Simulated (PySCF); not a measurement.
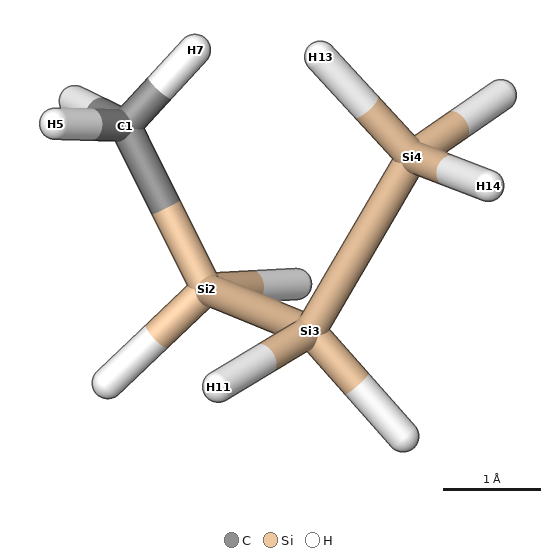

*The structure (stick view, seen at a tilt; atoms are numbered from 1 in the order of the input).*

Bond lengths as drawn: C–H 1.09 Å, C–Si 1.90 Å, H–Si 1.46 to 1.47 Å and Si–Si 2.32 Å.

Spin–spin coupling calculation of CH10Si3

CH10Si3, SMILES C[SiH2][SiH2][SiH3], computed with PBE0/6-31G indirect spin-spin coupling, non-relativistic, gas phase (PySCF 2.14.0).

The geometry comes from this level: GFN2-xTB. Figures and captions count atoms from 1; the log counts them from 0 in places.

**The input**
```
{"job": {"kind": "j", "xc": "PBE0", "basis": "6-31G"}, "charge": 0, "multiplicity": 1}
C     -1.992525     0.154234    -0.336533
Si    -1.230444    -0.372023     1.324006
Si     1.002887     0.254649     1.352219
Si     2.134601    -0.042109    -0.646552
H     -1.921306     1.229374    -0.478499
H     -3.042662    -0.114140    -0.401195
H     -1.481560    -0.320385    -1.170293
H     -2.052797     0.216384     2.391570
H     -1.410850    -1.826564     1.451622
H      1.700764    -0.469456     2.428569
H      1.122037     1.662022     1.775690
H      1.994871    -1.419288    -1.132088
H      1.602806     0.821020    -1.706572
H      3.573501     0.225808    -0.594085
```

The first line tells a small driver script what to run in PySCF; the rest is the geometry in Å.

Launched with:
```bash
OMP_NUM_THREADS=1 python <driver script> task.json out
```

**What the program printed**
```
coarse grid: 12160 points
cycle   1  E = -912.0567480966  dE = -1.200e-01  |g| = 2.987e-01  |ddm| = 3.014e+00
cycle   2  E = -912.0492278433  dE =  7.520e-03  |g| = 3.351e-01  |ddm| = 6.039e-01
cycle   3  E = -912.0810956193  dE = -3.187e-02  |g| = 1.513e-02  |ddm| = 3.448e-01
cycle   4  E = -912.0811694988  dE = -7.388e-05  |g| = 4.920e-03  |ddm| = 3.315e-02
cycle   5  E = -912.0811802683  dE = -1.077e-05  |g| = 5.571e-04  |ddm| = 1.044e-02
cycle   6  E = -912.0811804106  dE = -1.424e-07  |g| = 1.222e-04  |ddm| = 1.329e-03
final grid: 100712 points
cycle   7  E = -912.0236946822  dE = -2.712e-06  |g| = 4.402e-03  |ddm| = 1.080e-02
cycle   8  E = -912.0236922891  dE =  2.393e-06  |g| = 5.313e-03  |ddm| = 8.942e-03
cycle   9  E = -912.0236999688  dE = -7.680e-06  |g| = 7.441e-05  |ddm| = 4.943e-03
cycle  10  E = -912.0236999713  dE = -2.497e-09  |g| = 2.695e-05  |ddm| = 2.300e-04
cycle  11  E = -912.0236999716  dE = -3.145e-10  |g| = 5.923e-06  |ddm| = 6.000e-05
```

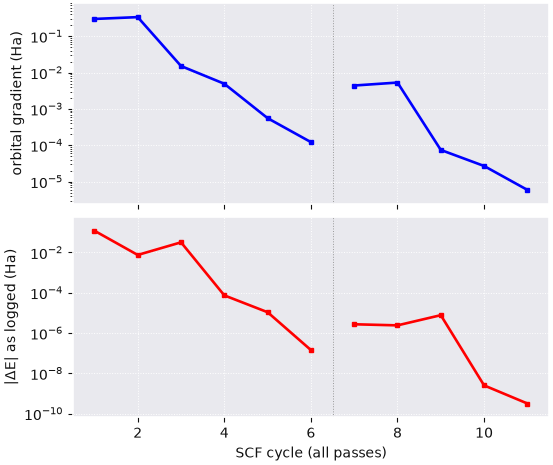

*Convergence of the self-consistent field: orbital gradient and size of the energy change against the SCF cycle. The dotted line marks the change from a coarse to the final integration grid.*

The first 6 cycles use a coarse grid, the final grid takes over at cycle 7, and the field converges after 11 cycles in all.

```
converged SCF energy = -912.0236999716

Indirect spin-spin couplings (Hz)
  i      j    bonds     total        FC       PSO       DSO        SD
  0 C    1 Si   1    -48.347   -47.825     0.925    -0.070    -1.377
  0 C    2 Si   2     -1.348    -1.435     0.054     0.006     0.027
  0 C    3 Si   3     -0.517    -0.525     0.005    -0.006     0.009
  0 C    4 H    1    136.532   134.318     1.486     0.727         -
  0 C    5 H    1    138.284   136.131     1.454     0.699         -
  0 C    6 H    1    136.357   134.124     1.494     0.739         -
  0 C    7 H    2     -1.420    -1.327     0.099    -0.192         -
  0 C    8 H    2     -1.858    -1.765     0.095    -0.188         -
  0 C    9 H    3      6.768     7.047     0.044    -0.322         -
  0 C   10 H    3     -0.319    -0.249     0.029    -0.099         -
  0 C   13 H    4     -0.367    -0.188     0.034    -0.212         -
  1 Si   2 Si   1     73.269    72.215    -1.500     0.039     2.515
  1 Si   3 Si   2     -0.298    -0.087    -0.029    -0.009    -0.172
  1 Si   4 H    2      8.391     8.351     0.071     0.119    -0.149
  1 Si   5 H    2      8.104     7.998     0.083     0.141    -0.117
  1 Si   6 H    2      8.281     8.256     0.057     0.112    -0.145
  1 Si   7 H    1   -184.345  -184.599     0.851    -0.290    -0.308
  1 Si   8 H    1   -178.946  -179.172     0.831    -0.296    -0.308
  1 Si   9 H    2      2.582     2.504     0.032     0.100    -0.054
  1 Si  10 H    2      2.754     2.697     0.007     0.103    -0.052
  1 Si  11 H    3     -0.197    -0.208    -0.030     0.007     0.034
  1 Si  12 H    3      0.419     0.386    -0.035     0.045     0.024
  1 Si  13 H    3     -9.930   -10.099    -0.039     0.208     0.001
  2 Si   3 Si   1     72.391    71.479    -1.592     0.032     2.472
  2 Si   4 H    3     -1.133    -1.119    -0.045    -0.015     0.045
  2 Si   5 H    3    -10.686   -10.812    -0.091     0.233    -0.017
  2 Si   6 H    3     -1.006    -0.967    -0.058    -0.009     0.029
  2 Si   7 H    2     -2.470    -2.549    -0.024     0.144    -0.042
  2 Si   8 H    2     -3.434    -3.464    -0.037     0.124    -0.057
  2 Si   9 H    1   -169.596  -169.347     0.385    -0.303    -0.331
  2 Si  10 H    1   -170.830  -170.578     0.385    -0.307    -0.330
  2 Si  11 H    2     -0.747    -0.763    -0.046     0.119    -0.056
  2 Si  12 H    2     -0.223    -0.229    -0.061     0.123    -0.057
  2 Si  13 H    2      0.924     0.836    -0.031     0.157    -0.038
  3 Si   5 H    4      0.283     0.193    -0.067     0.137     0.020
  3 Si   6 H    4     -0.150    -0.052    -0.021    -0.134     0.058
  3 Si   7 H    3     -8.654    -8.817    -0.048     0.210     0.001
  3 Si   8 H    3      0.504     0.444    -0.036     0.071     0.025
  3 Si   9 H    2      3.020     2.968    -0.023     0.126    -0.051
  3 Si  10 H    2      2.610     2.558    -0.022     0.121    -0.048
  3 Si  11 H    1   -176.589  -176.581     0.524    -0.228    -0.304
  3 Si  12 H    1   -177.823  -177.816     0.527    -0.229    -0.305
  3 Si  13 H    1   -187.409  -187.475     0.588    -0.213    -0.309
  4 H    5 H    2    -20.559   -19.347     1.154    -2.366         -
  4 H    6 H    2    -20.256   -19.148     1.132    -2.240         -
  4 H    7 H    3      1.558     1.885     0.114    -0.441         -
  4 H    8 H    3     11.022    12.780     0.492    -2.249         -
  4 H    9 H    4     -1.457    -0.404     0.186    -1.239         -
  4 H   11 H    5     -0.266     0.029     0.096    -0.392         -
  4 H   12 H    5      0.638     0.038    -0.164     0.765         -
  4 H   13 H    5     -0.552     0.073     0.091    -0.715         -
  5 H    6 H    2    -20.471   -19.279     1.146    -2.339         -
  5 H    7 H    3      1.943     2.154     0.073    -0.284         -
  5 H    8 H    3      1.975     2.226     0.085    -0.337         -
  5 H    9 H    4      1.248     2.239     0.274    -1.265         -
  5 H   10 H    4     -1.248    -0.517     0.274    -1.005         -
  5 H   11 H    5     -0.263     0.044     0.178    -0.485         -
  5 H   12 H    5     -0.199     0.046     0.219    -0.465         -
  5 H   13 H    5     -0.780    -0.011     0.218    -0.988         -
  6 H    7 H    3     10.383    12.134     0.489    -2.240         -
  6 H    8 H    3      1.930     2.173     0.090    -0.332         -
  6 H    9 H    4     -1.335    -0.444     0.147    -1.038         -
  6 H   10 H    4     -0.469     0.105     0.135    -0.709         -
  6 H   11 H    5      0.700     0.025    -0.242     0.917         -
  6 H   12 H    5      1.097     0.177    -0.298     1.219         -
  6 H   13 H    5     -0.637     0.072     0.051    -0.761         -
  7 H    8 H    2     -7.259    -5.942     0.150    -1.467         -
  7 H    9 H    3     -0.749    -0.196     0.074    -0.626         -
  7 H   10 H    3      1.951     2.019    -0.007    -0.060         -
  7 H   11 H    4     -1.515    -0.661     0.141    -0.996         -
  7 H   12 H    4     -1.110    -0.422     0.130    -0.818         -
  7 H   13 H    4      1.464     2.340     0.151    -1.027         -
  8 H    9 H    3      1.448     1.530    -0.005    -0.077         -
  8 H   10 H    3     10.641    12.179     0.192    -1.731         -
  8 H   12 H    4     -0.521     0.033     0.104    -0.658         -
  8 H   13 H    4     -1.016    -0.262     0.119    -0.873         -
  9 H   10 H    2    -15.708   -14.705     0.177    -1.180         -
  9 H   11 H    3     -0.466    -0.046     0.060    -0.481         -
  9 H   12 H    3     12.725    14.343     0.198    -1.816         -
  9 H   13 H    3      1.089     1.337     0.036    -0.284         -
 10 H   11 H    3     13.150    14.779     0.197    -1.826         -
 10 H   12 H    3      0.607     0.868     0.030    -0.291         -
 10 H   13 H    3     -0.129     0.254     0.054    -0.437         -
 11 H   12 H    2    -12.549   -11.101     0.187    -1.635         -
 11 H   13 H    2    -11.436    -9.951     0.204    -1.690         -
 12 H   13 H    2    -11.259    -9.785     0.198    -1.672         -
```

**Key numbers**

```json
{"quantity": "outcome", "value": "converged"}
{"quantity": "total energy", "value": "−912.023700 hartree"}
{"quantity": "HOMO", "value": "−8.19 eV"}
{"quantity": "LUMO", "value": "0.08 eV"}
{"quantity": "dipole moment", "value": "0.59 D"}
{"quantity": "hardware", "value": "1 CPU thread, shared host"}
{"quantity": "wall time", "value": "13 s"}
{"quantity": "peak memory", "value": "0.49 GiB"}
```

**Notes**

Settings chosen away from the usual ones: PBE0/6-31G.

Hardware used: one thread of Intel Xeon Platinum 8259CL. The machine was shared with other jobs.
